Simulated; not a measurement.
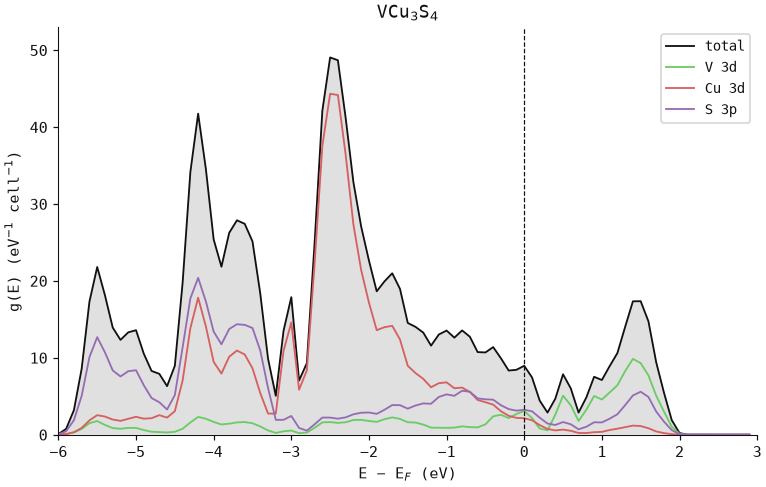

Write a caption that states what the plot shows.

Density of states of VCu3S4, space group P1, 16 atoms in the cell. Computed with an electronic-structure code: DFT PBE, scalar-relativistic, plane waves, PAW, no spin polarisation, 5×6×6 k mesh, Gaussian smearing of 0.1 eV. Energies are counted from the Fermi level. The partial curves are projected on Löwdin-orthogonalised atomic shells.

It is a metal. The density of states at the Fermi level isn't well fixed here: it changes fast, and within 0.3 eV it runs from 2.9 to 9.9 per eV and cell. Over the range shown, the centre of the Cu 3d weight lies 2.5 eV below the Fermi level, and the shell is essentially full.

The run has no spin polarisation, so a magnetic state may lie lower. The structure was built from a prototype or by substitution, so it need not be a known phase.

The PBE single point behind this (16 atoms in its input) took 3.1 min on 4 threads of Arm Neoverse V1, with a peak memory of 2.3 GiB. The host was shared, so the time is rough. The program was a development build.
